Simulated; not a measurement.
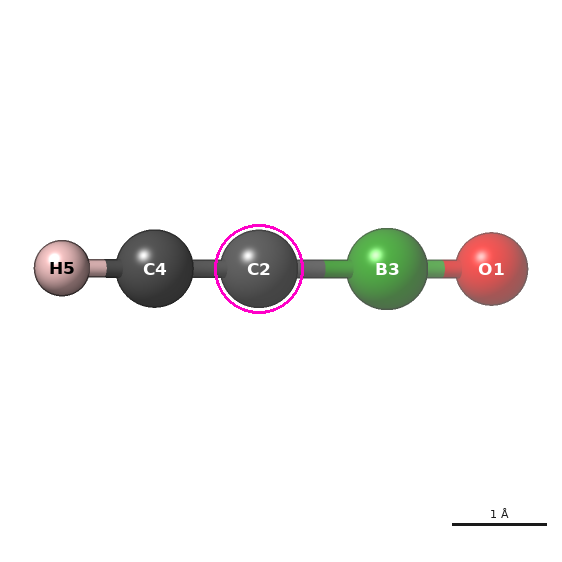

Orthographic view. Atoms fade into the background with distance from the viewer. The geometry was computed by an optimisation with PBE0-D4/def2-TZVP. No frequency run is at hand to confirm it as a minimum.

Q: Name the neighbours of the circled atom.

A: The circled atom is C2; it is bonded to B3, C4.

Q: Which two atoms are farthest apart in space?

A: O1 and H5, 4.95 Å.

Q: Which atom is farthest from the viewer?

A: O1, 1.0 Å behind the mean position.

Timing: the PBE0-D4/def2-TZVP run behind this (5 atoms in its input) took 7.5 s on 2 threads of Arm Neoverse V2. The host was shared with other jobs. The program was a development build.
